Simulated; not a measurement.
# AlNH₅ClOF₂: geometry relaxation (part 1 of 2)

The run: geometry relaxation of AlNH₅ClOF₂. Method and program: RKS PBE0-D4/def2-SVP.

The input holds or restrains some coordinates. It belongs to a series of runs on one base structure; here: pulled along the bonds that form and break, towards end A. Figures and captions count atoms from 1; the log counts them from 0 in places.

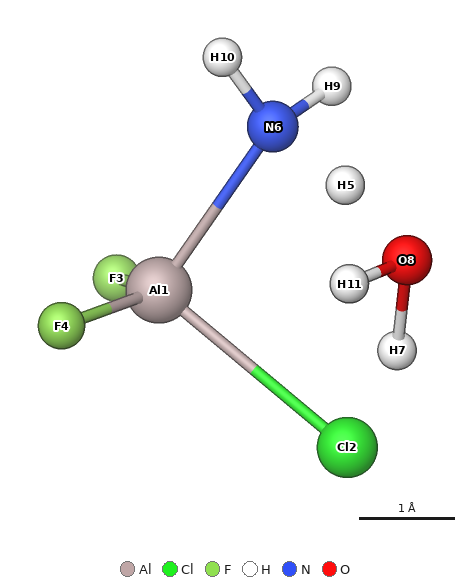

The starting structure (ball-and-stick view, seen at an oblique angle; atoms are numbered from 1 in the order of the input). Sticks mark near contacts. Bond lengths as drawn: Al–Cl 2.60 Å, Al–F 1.64 to 1.65 Å, Al–N 2.24 Å, H–N 1.01 Å and H–O 0.96 to 1.27 Å.

**Input file**
```yaml
crystal:
  periodic: [false, false, false]
  atoms:
    - { symbol: Al, position_ang: [-0.3128, -1.6058, -0.0881] }
    - { symbol: Cl, position_ang: [2.192, -0.9185, 0.0475] }
    - { symbol: F, position_ang: [-0.5547, -2.7742, -1.2168] }
    - { symbol: F, position_ang: [-0.7858, -1.7161, 1.4855] }
    - { symbol: H, position_ang: [-0.0611, 1.1963, -0.0349] }
    - { symbol: "N", position_ang: [-0.9392, 0.4471, -0.7154] }
    - { symbol: H, position_ang: [1.6252, 0.6917, 0.4448] }
    - { symbol: O, position_ang: [0.8902, 1.7045, 0.6518] }
    - { symbol: H, position_ang: [-0.811, 0.6499, -1.6974] }
    - { symbol: H, position_ang: [-1.8757, 0.7178, -0.4481] }
    - { symbol: H, position_ang: [0.6327, 1.6075, 1.5712] }
basis:
  gaussian: { orbitals: def2-SVP }
hamiltonian:
  xc: pbe0
  dispersion: d4
relax:
  f_tol: 0.15
  max_steps: 25
  restrain:
    - { distance: [0, 5], at: 3.22, k: 30.0 }
    - { distance: [4, 7], at: 2.27, k: 30.0 }
    - { distance: [6, 1], at: 2.63, k: 30.0 }
    - { distance: [0, 1], at: 2.23, k: 30.0 }
    - { distance: [4, 5], at: 1.02, k: 30.0 }
    - { distance: [6, 7], at: 0.97, k: 30.0 }
```

Launch command:
```bash
dft run input.yaml --threads 2 --pin off --max-ram 3072MiB --backend cpu --events-out ev --progress --plain --runs-dir out
```

**Log**
```
The last accepted step is kept in [file] (removed where the run ends without a failure and the disk answers)
Engine: dft, aarch64-unknown-linux-gnu
Functional definition: PBE0
  parameter a = 0.25
  parameter kappa = 0.804
  parameter beta = 0.06672455060314922
  exchange = (1 - a)*pbe_x(kappa = kappa, mu = beta*pi^2/3) + a*exact_x
  correlation = pbe_c(beta = beta)
1188 factors; integrals over basis functions are off by at most 4.9e-4 eV
mean field evaluation 1: about -28139.0915 eV, gradient 7.2e1 eV
mean field evaluation 2: about -28128.6312 eV, gradient 1.0e2 eV
mean field evaluation 4: about -28148.2344 eV, gradient 3.3e0 eV
mean field evaluation 8: about -28148.2814 eV, gradient 9.2e-2 eV
mean field evaluation 16: about -28148.2815 eV, gradient 1.6e-5 eV
mean field -28148.28145822 eV, -1034.4302639990 hartree, gradient 1.6e-5 eV, S^2 0.000000; 0 other end points of the search recorded, 0 dependent functions left out
the calculation of the forces begins
reference -28148.28149011 eV, -1034.4302651710 hartree; 34, 34 occupied and 83, 83 virtual orbitals, 1188 factors
relax step   1: F+E_penalty+E_count = -28148.46848690 eV  Δ(F+E_penalty+E_count) = +0.000e0 eV  max|allowed force component| = 3.171e0 eV/Å  E_restraint = 45.74375990 eV  max|allowed force component, restraints' pulls added| = 3.336e1 eV/Å  Δτ_max = 0.0000 Å  (27 SCF iters, accepted)
  distance Al 0 - N 5 = 2.2361 Å
  distance H 4 - O 7 = 1.2786 Å
  distance H 6 - Cl 1 = 1.7527 Å
  distance Al 0 - Cl 1 = 2.6009 Å
  distance H 4 - N 5 = 1.3399 Å
  distance H 6 - O 7 = 1.2684 Å
these checks for a lower state are left out or cut short: starts, cluster_reference, orbital_swaps, neighbouring_geometries, increment
1188 factors; integrals over basis functions are off by at most 5.0e-4 eV
mean field -28148.82165521 eV, -1034.4501158725 hartree, gradient 2.1e-5 eV, S^2 0.000000; 0 other end points of the search recorded, 0 dependent functions left out
[... from here on the field's lines of each further geometry are left out, up to the last ...]
relax step   2: F+E_penalty+E_count = -28149.00616214 eV  Δ(F+E_penalty+E_count) = -5.377e-1 eV  max|allowed force component| = 2.942e0 eV/Å  E_restraint = 18.83009706 eV  max|allowed force component, restraints' pulls added| = 2.014e1 eV/Å  Δτ_max = 0.1992 Å  (34 SCF iters, accepted)
relax step   3: F+E_penalty+E_count = -28148.81249890 eV  Δ(F+E_penalty+E_count) = +1.937e-1 eV  max|allowed force component| = 4.081e0 eV/Å  E_restraint = 4.63466953 eV  max|allowed force component, restraints' pulls added| = 7.597e0 eV/Å  Δτ_max = 0.1920 Å  (34 SCF iters, accepted)
relax step   4: F+E_penalty+E_count = -28148.64279590 eV  Δ(F+E_penalty+E_count) = +1.697e-1 eV  max|allowed force component| = 2.415e0 eV/Å  E_restraint = 0.48008924 eV  max|allowed force component, restraints' pulls added| = 3.192e0 eV/Å  Δτ_max = 0.1969 Å  (29 SCF iters, accepted)
relax step   5: F+E_penalty+E_count = -28148.81832216 eV  Δ(F+E_penalty+E_count) = -1.755e-1 eV  max|allowed force component| = 1.617e0 eV/Å  E_restraint = 0.07122897 eV  max|allowed force component, restraints' pulls added| = 1.119e0 eV/Å  Δτ_max = 0.1947 Å  (30 SCF iters, accepted)
relax step   6: F+E_penalty+E_count = -28148.91802063 eV  Δ(F+E_penalty+E_count) = -9.970e-2 eV  max|allowed force component| = 1.436e0 eV/Å  E_restraint = 0.06518281 eV  max|allowed force component, restraints' pulls added| = 1.922e0 eV/Å  Δτ_max = 0.1945 Å  (28 SCF iters, accepted)
relax step   7: F+E_penalty+E_count = -28148.84573432 eV  Δ(F+E_penalty+E_count) = +7.229e-2 eV  max|allowed force component| = 2.274e0 eV/Å  E_restraint = 0.08588616 eV  max|allowed force component, restraints' pulls added| = 3.077e0 eV/Å  Δτ_max = 0.1965 Å  (28 SCF iters, rejected (line search))
relax step   8: F+E_penalty+E_count = -28148.96143205 eV  Δ(F+E_penalty+E_count) = -4.341e-2 eV  max|allowed force component| = 1.282e0 eV/Å  E_restraint = 0.04923942 eV  max|allowed force component, restraints' pulls added| = 1.189e0 eV/Å  Δτ_max = 0.0982 Å  (28 SCF iters, accepted)
relax step   9: F+E_penalty+E_count = -28148.98225956 eV  Δ(F+E_penalty+E_count) = -2.083e-2 eV  max|allowed force component| = 1.301e0 eV/Å  E_restraint = 0.04736272 eV  max|allowed force component, restraints' pulls added| = 6.746e-1 eV/Å  Δτ_max = 0.0961 Å  (28 SCF iters, accepted)
relax step  10: F+E_penalty+E_count = -28149.00146673 eV  Δ(F+E_penalty+E_count) = -1.921e-2 eV  max|allowed force component| = 1.270e0 eV/Å  E_restraint = 0.04676464 eV  max|allowed force component, restraints' pulls added| = 1.302e-1 eV/Å  Δτ_max = 0.1499 Å  (28 SCF iters, accepted)
relax step  11: F+E_penalty+E_count = -28148.94831417 eV  Δ(F+E_penalty+E_count) = +5.315e-2 eV  max|allowed force component| = 1.434e0 eV/Å  E_restraint = 0.04828076 eV  max|allowed force component, restraints' pulls added| = 1.736e0 eV/Å  Δτ_max = 0.1950 Å  (29 SCF iters, rejected (line search))
relax step  12: F+E_penalty+E_count = -28148.99699282 eV  Δ(F+E_penalty+E_count) = +4.474e-3 eV  max|allowed force component| = 1.299e0 eV/Å  E_restraint = 0.04607141 eV  max|allowed force component, restraints' pulls added| = 3.925e-1 eV/Å  Δτ_max = 0.0968 Å  (29 SCF iters, rejected (line search))
relax step  13: F+E_penalty+E_count = -28149.00322990 eV  Δ(F+E_penalty+E_count) = -1.763e-3 eV  max|allowed force component| = 1.281e0 eV/Å  E_restraint = 0.04564600 eV  max|allowed force component, restraints' pulls added| = 1.650e-1 eV/Å  Δτ_max = 0.0472 Å  (28 SCF iters, accepted)
relax step  14: F+E_penalty+E_count = -28149.00509820 eV  Δ(F+E_penalty+E_count) = -1.868e-3 eV  max|allowed force component| = 1.287e0 eV/Å  E_restraint = 0.04480406 eV  max|allowed force component, restraints' pulls added| = 2.316e-1 eV/Å  Δτ_max = 0.0647 Å  (28 SCF iters, accepted)
relax step  15: F+E_penalty+E_count = -28149.00916461 eV  Δ(F+E_penalty+E_count) = -4.066e-3 eV  max|allowed force component| = 1.312e0 eV/Å  E_restraint = 0.04286799 eV  max|allowed force component, restraints' pulls added| = 4.639e-1 eV/Å  Δτ_max = 0.1463 Å  (29 SCF iters, accepted)
relax step  16: F+E_penalty+E_count = -28149.00664983 eV  Δ(F+E_penalty+E_count) = +2.515e-3 eV  max|allowed force component| = 1.378e0 eV/Å  E_restraint = 0.03714471 eV  max|allowed force component, restraints' pulls added| = 8.297e-1 eV/Å  Δτ_max = 0.1951 Å  (28 SCF iters, accepted)
relax step  17: F+E_penalty+E_count = -28149.01176406 eV  Δ(F+E_penalty+E_count) = -5.114e-3 eV  max|allowed force component| = 1.380e0 eV/Å  E_restraint = 0.03743464 eV  max|allowed force component, restraints' pulls added| = 8.990e-1 eV/Å  Δτ_max = 0.1954 Å  (28 SCF iters, accepted)
relax step  18: F+E_penalty+E_count = -28149.02222436 eV  Δ(F+E_penalty+E_count) = -1.046e-2 eV  max|allowed force component| = 1.298e0 eV/Å  E_restraint = 0.05277357 eV  max|allowed force component, restraints' pulls added| = 7.724e-1 eV/Å  Δτ_max = 0.1785 Å  (28 SCF iters, rejected (line search))
relax step  19: F+E_penalty+E_count = -28149.05475328 eV  Δ(F+E_penalty+E_count) = -4.299e-2 eV  max|allowed force component| = 1.301e0 eV/Å  E_restraint = 0.05005328 eV  max|allowed force component, restraints' pulls added| = 4.513e-1 eV/Å  Δτ_max = 0.0870 Å  (28 SCF iters, accepted)
relax step  20: F+E_penalty+E_count = -28149.06707775 eV  Δ(F+E_penalty+E_count) = -1.232e-2 eV  max|allowed force component| = 1.296e0 eV/Å  E_restraint = 0.05111787 eV  max|allowed force component, restraints' pulls added| = 3.825e-1 eV/Å  Δτ_max = 0.0981 Å  (29 SCF iters, accepted)
relax step  21: F+E_penalty+E_count = -28149.07029476 eV  Δ(F+E_penalty+E_count) = -3.217e-3 eV  max|allowed force component| = 1.277e0 eV/Å  E_restraint = 0.05061570 eV  max|allowed force component, restraints' pulls added| = 4.482e-1 eV/Å  Δτ_max = 0.0862 Å  (29 SCF iters, accepted)
relax step  22: F+E_penalty+E_count = -28149.07880812 eV  Δ(F+E_penalty+E_count) = -8.513e-3 eV  max|allowed force component| = 1.246e0 eV/Å  E_restraint = 0.05131116 eV  max|allowed force component, restraints' pulls added| = 3.140e-1 eV/Å  Δτ_max = 0.0559 Å  (29 SCF iters, accepted)
relax step  23: F+E_penalty+E_count = -28149.08045341 eV  Δ(F+E_penalty+E_count) = -1.645e-3 eV  max|allowed force component| = 1.254e0 eV/Å  E_restraint = 0.05004394 eV  max|allowed force component, restraints' pulls added| = 1.968e-1 eV/Å  Δτ_max = 0.0399 Å  (29 SCF iters, accepted)
the calculation of the forces begins
reference -28148.89986973 eV, -1034.4529902031 hartree; 34, 34 occupied and 83, 83 virtual orbitals, 1188 factors
relax step  24: F+E_penalty+E_count = -28149.08283105 eV  Δ(F+E_penalty+E_count) = -2.378e-3 eV  max|allowed force component| = 1.242e0 eV/Å  E_restraint = 0.04895302 eV  max|allowed force component, restraints' pulls added| = 6.967e-2 eV/Å  Δτ_max = 0.0359 Å  (29 SCF iters, accepted)
  distance Al 0 - N 5 = 3.1867 Å
  distance H 4 - O 7 = 2.2657 Å
  distance H 6 - Cl 1 = 2.6310 Å
  distance Al 0 - Cl 1 = 2.1839 Å
  distance H 4 - N 5 = 1.0216 Å
  distance H 6 - O 7 = 0.9668 Å
1188 factors; integrals over basis functions are off by at most 6.6e-4 eV
mean field evaluation 192: about -28148.8998 eV, gradient 4.5e-3 eV
```

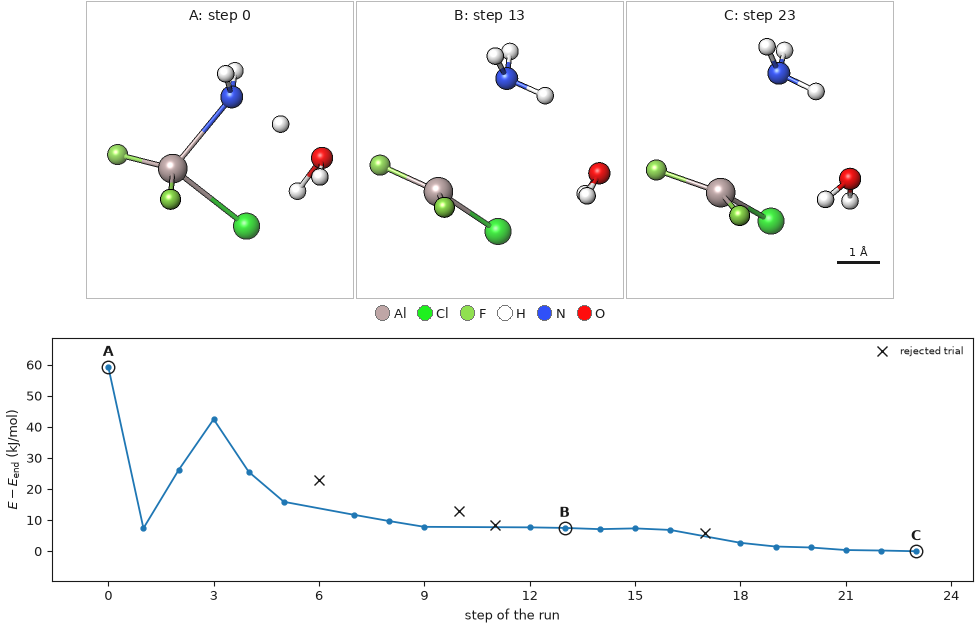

Frames of the restrained relaxation (ball-and-stick view, seen at a tilt) above the curves, on which the letters mark them (the first geometry is step 0 here and step 1 in the log).

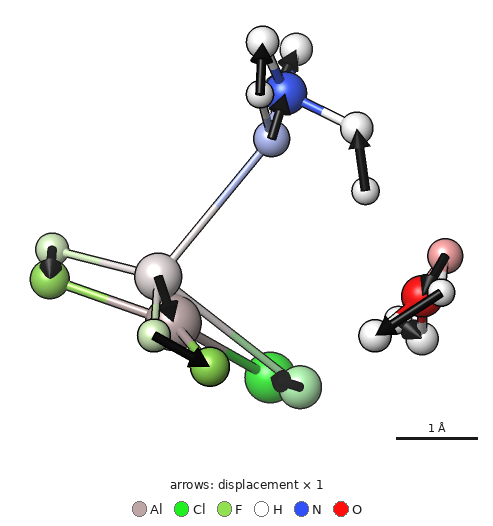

Start (faint) and end (solid) with the displacements as black arrows, at true length (ball-and-stick view, seen at a tilt). The two geometries are laid on each other by the best rigid fit. After 23 geometry steps the energy has fallen by 59.3 kJ/mol. The largest force component goes from 3.2 to 1.2 eV/Å. The line search rejected the trial steps at points 6, 10, 11, 17 (counted from 0) and went back. The atom that moves furthest after the best rigid fit is H11 (0.98 Å). By element the largest moves are H 0.98 Å, F 0.80 Å, O 0.67 Å, Cl 0.64 Å, Al 0.62 Å, N 0.60 Å. Among the contacts that change: Al1–N6 2.236 → 3.187 Å, Al1–Cl2 2.601 → 2.184 Å, H5–N6 1.340 → 1.022 Å, H7–O8 1.268 → 0.967 Å. New bonds form: H5–N6 (1.34 → 1.02 Å), H7–O8 (1.27 → 0.97 Å). Bonds break: Al1–N6 (2.24 → 3.19 Å). Among the angles that change: Cl2–Al1–F4 104.2° → 116.5°, Cl2–Al1–F3 111.4° → 119.7°, F3–Al1–F4 124.5° → 120.2°. (Atoms are counted from 1 in the order of the input.)

```
mean field -28148.89983659 eV, -1034.4529889851 hartree, gradient 1.9e-5 eV, S^2 0.000000; 1 other end points of the search recorded, 0 dependent functions left out
the calculation of the forces begins
reference -28148.89986973 eV, -1034.4529902031 hartree; 34, 34 occupied and 83, 83 virtual orbitals, 1188 factors
Total energy: -28149.08286419 eV, -1034.4597151255 hartree
Atom 0 at     0.242886    -1.719192     0.211397 Å, force     0.795298     1.035188    -0.878178 eV/Å
Atom 1 at     2.258732    -1.270486    -0.498915 Å, force    -1.242192    -0.292822     0.431254 eV/Å
Atom 2 at    -0.648161    -2.883416    -0.542306 Å, force     0.006109     0.028564     0.011661 eV/Å
Atom 3 at    -0.108080    -1.279304     1.774205 Å, force     0.009320     0.005831     0.011469 eV/Å
Atom 4 at    -0.642392     1.443427    -0.530064 Å, force     0.042024    -0.024941     0.054862 eV/Å
Atom 5 at    -1.172346     0.803983    -1.124957 Å, force     0.468253    -0.760472     0.409562 eV/Å
Atom 6 at     1.720037     0.929799     0.839224 Å, force    -0.041902     0.037949     0.033988 eV/Å
Atom 7 at     0.884267     1.312396     1.138924 Å, force    -0.029503    -0.015485    -0.127299 eV/Å
Atom 8 at    -0.950659     1.003072    -2.097685 Å, force    -0.011829     0.000707     0.022718 eV/Å
Atom 9 at    -2.165637     0.969313    -0.982941 Å, force     0.009105    -0.004966    -0.004497 eV/Å
Atom 10 at     0.581154     0.690607     1.813217 Å, force    -0.004682    -0.009553     0.034461 eV/Å
Dipole moment:    -0.182533     0.343105    -0.152665 e Å
```

**Trajectory as extended XYZ (Å, eV, eV/Å), 24 frames, from step=1 to step=24**
```
11
Properties=species:S:1:pos:R:3:forces:R:3 step=1 energy=-28148.46849
Al   -0.3128   -1.6058   -0.0881    1.1039   3.1709  -0.6082
Cl    2.1920   -0.9185    0.0475   -1.9018   0.0066  -0.0206
F    -0.5547   -2.7742   -1.2168   -0.0177  -0.2157  -0.2192
F    -0.7858   -1.7161    1.4855   -0.1298  -0.0905   0.2623
H    -0.0611    1.1963   -0.0349   -0.7281  -0.6176  -0.4686
N    -0.9392    0.4471   -0.7154    2.2573  -1.4323   1.8346
H     1.6252    0.6917    0.4448   -1.6013   2.0283   0.4969
O     0.8902    1.7045    0.6518    1.5294  -2.7327  -1.3009
H    -0.8110    0.6499   -1.6974   -0.0502  -0.0192  -0.4286
H    -1.8757    0.7178   -0.4481   -0.4237  -0.0288   0.0389
H     0.6327    1.6075    1.5712   -0.0379  -0.0690   0.4134
11
Properties=species:S:1:pos:R:3:forces:R:3 step=2 energy=-28149.00616
Al   -0.1702   -1.7332   -0.0324    1.8049   2.6732  -0.3104
Cl    2.1634   -1.0927    0.0054   -2.1967  -0.5335  -0.0609
F    -0.5587   -2.7898   -1.2249   -0.1557  -0.2335  -0.2403
F    -0.7910   -1.7231    1.4959   -0.1356  -0.0883   0.1200
H    -0.1819    1.1386   -0.1272   -1.6356  -0.4205  -1.4065
N    -0.9563    0.5953   -0.7390    2.9423  -1.9675   2.4939
H     1.5642    0.8561    0.4890   -1.3868   2.5377   0.9927
O     1.0093    1.7515    0.7172    1.5495  -2.4850  -1.2193
H    -0.8171    0.6614   -1.7210    0.0065   0.3701  -1.0275
H    -1.8989    0.7295   -0.4507   -0.9334   0.3534   0.1558
H     0.6370    1.6067    1.5878    0.1407  -0.2062   0.5024
11
Properties=species:S:1:pos:R:3:forces:R:3 step=3 energy=-28148.81250
Al   -0.0428   -1.8678    0.0182    1.2934   2.0152  -0.0042
Cl    2.1346   -1.2431   -0.0229   -1.8399  -0.5377   0.0451
F    -0.5659   -2.7959   -1.2344   -0.1087  -0.1656  -0.0543
F    -0.7943   -1.7230    1.4955    0.1409  -0.1651  -0.3045
H    -0.3279    1.1010   -0.2311    2.8012   2.4017   2.1487
N    -0.9966    0.7042   -0.7680   -1.0469  -4.0812  -1.3368
H     1.5454    1.0084    0.5428    1.2634  -2.1938  -0.4626
O     1.1538    1.8088    0.7967   -1.5305   2.0836   0.9684
H    -0.8209    0.6693   -1.7438   -0.1074   0.3216  -0.9136
H    -1.9259    0.7380   -0.4491   -1.3267   0.2937   0.2109
H     0.6402    1.6003    1.5961    0.4611   0.0276  -0.2971
11
Properties=species:S:1:pos:R:3:forces:R:3 step=4 energy=-28148.64280
Al    0.0409   -1.9988    0.0670    0.5410   1.6810  -0.2067
Cl    2.1361   -1.3601   -0.0378   -1.3683  -0.4346   0.1478
F    -0.5721   -2.8092   -1.2362    0.0488  -0.1225   0.2334
F    -0.7889   -1.7346    1.4907    0.3454  -0.2870  -0.4194
H    -0.3838    1.1452   -0.2625    1.3232   1.3649   0.9911
N    -1.0716    0.7477   -0.8271    0.2571  -2.4152  -0.0904
H     1.5746    1.0804    0.5611    0.8105  -1.5022  -0.5795
O     1.2835    1.8985    0.9147   -1.6311   0.9136   1.2924
H    -0.8617    0.6821   -1.7978   -0.2720   0.2292  -0.6782
H    -1.9985    0.7415   -0.4781   -0.9068   0.1653  -0.0484
H     0.6411    1.6075    1.6061    0.8521   0.4075  -0.6421
```

The PBE0-D4/def2-SVP relaxation behind this (11 atoms in its input) needed 1.7 min of wall time on 2 threads of Arm Neoverse V1, with a peak memory of 0.28 GiB. The host was shared, so the time is rough. The program was a development build.
